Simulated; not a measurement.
## Electronic structure of CH3ClSi2 (SMILES [Si]=C[SiH2]Cl) in real space

Input file:

```
crystal:
  periodic: [false, false, false]
  atoms:
    - {symbol: C, position_ang: [0.084008, -1.094830, 1.807168]}
    - {symbol: Cl, position_ang: [-1.719287, -1.762580, -0.875030]}
    - {symbol: Si, position_ang: [1.467158, -2.043683, 2.222616]}
    - {symbol: Si, position_ang: [-0.034289, -0.824909, -0.029399]}
    - {symbol: H, position_ang: [-0.712587, -0.644984, 2.425336]}
    - {symbol: H, position_ang: [-0.126817, 0.624598, -0.390536]}
    - {symbol: H, position_ang: [1.189195, -1.415477, -0.673738]}
basis:
  gaussian: {orbitals: def2-TZVPD}
hamiltonian: {xc: pbe0}
output: {forces: true, orbitals: {seedname: orbitals}}
```

Run with:

```sh
dft run input.yaml --threads 2 --pin off --max-ram 4350MiB --events-out events.jsonl --progress --plain --runs-dir runs
```

Geometry: BLYP-D3(BJ)/def2-SVP.

Computed with isolated molecule in a Gaussian basis; Kohn-Sham density functional theory, functional PBE0.

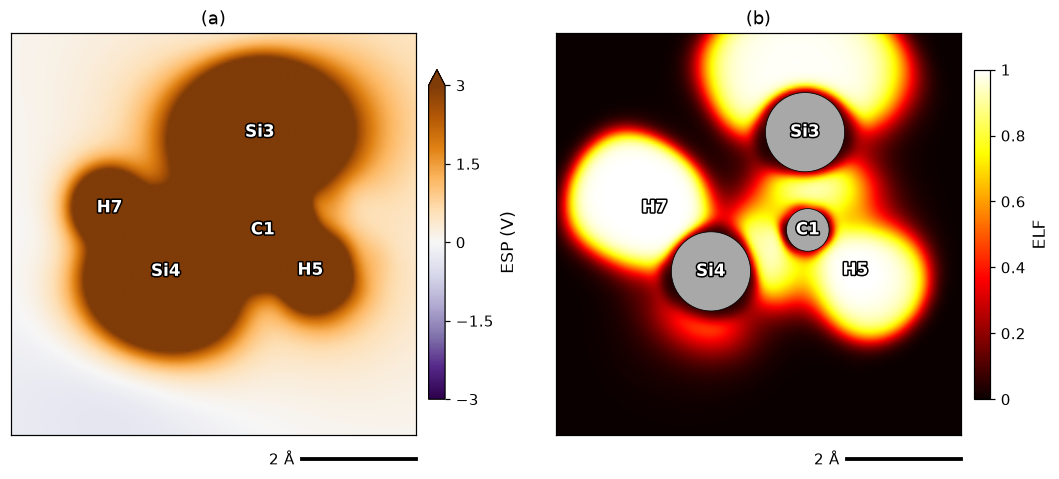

Figure 1. (a) electrostatic potential; (b) electron localisation function on the plane of atoms Si3, C1 and Si4. Grey discs cover the atomic cores in the ELF map.

Interpret the plot.

Answer.
- Atoms in the plane: C, Si and H.
- C–Si (1.73 Å): the ELF peaks at about 0.90 between the atoms, as expected for a covalent bond.
- C–H (1.10 Å): the ELF climbs to about 1 towards the hydrogen, as it does in any bond to H; an ordinary covalent bond to hydrogen.
- C–Si (1.86 Å): the ELF peaks at about 0.95 between the atoms: a shared electron pair.
- Si–H (1.50 Å): the ELF climbs to about 1 towards the hydrogen.
- The ELF also peaks beside Si3, away from the bonds: lone-pair regions.
- In this plane, outside the dense part of the molecule, the potential is most negative (−0.3 V) near Cl2, which lies off the plane.

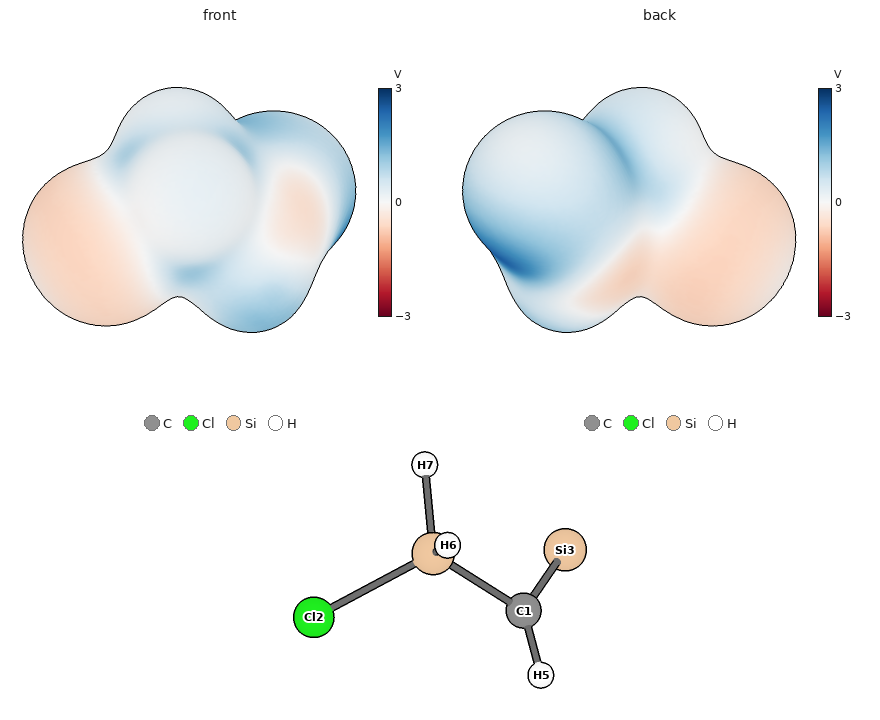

Figure 2. The electrostatic potential painted on the density surface at 0.002 e/bohr³, seen from the front and from behind; red is negative and blue positive. The bare structure is drawn below in the same view.

Describe the electrostatic potential map.

Answer. The most negative region (about −0.7 V) lies over C1 and Cl2, the most positive (about +2.3 V) over Si3.

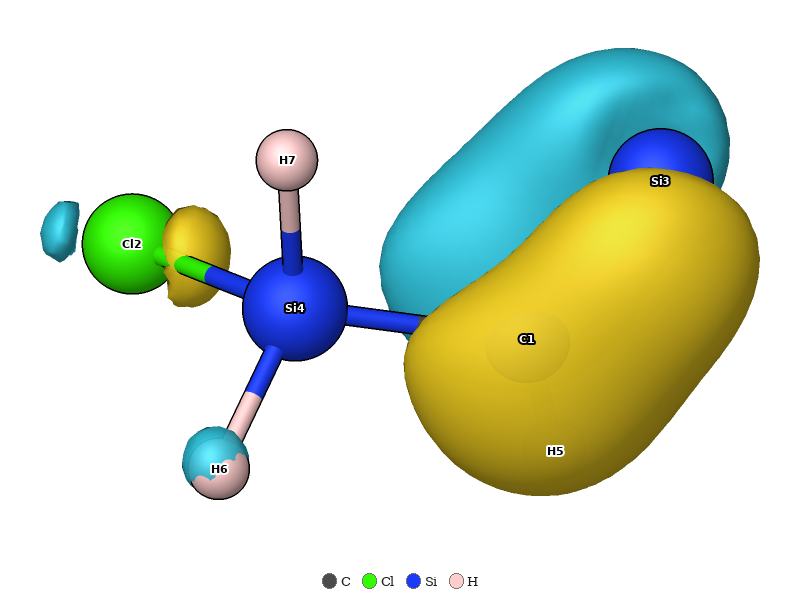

Figure 3. One frontier orbital at ±0.15 Å⁻³ᐟ² (yellow and cyan are the two phases), seen at an oblique angle.

Which orbital is it: HOMO or LUMO?

Answer. The HOMO, at −7.20 eV. It lies mainly on C1 (about 45 %) and Si3 (about 35 %); π-bonding across C1–Si3.

The run behind this (7 atoms in its input) took 6 s of wall time on 2 threads of Arm Neoverse V2. The host was shared, and the program was a development build.
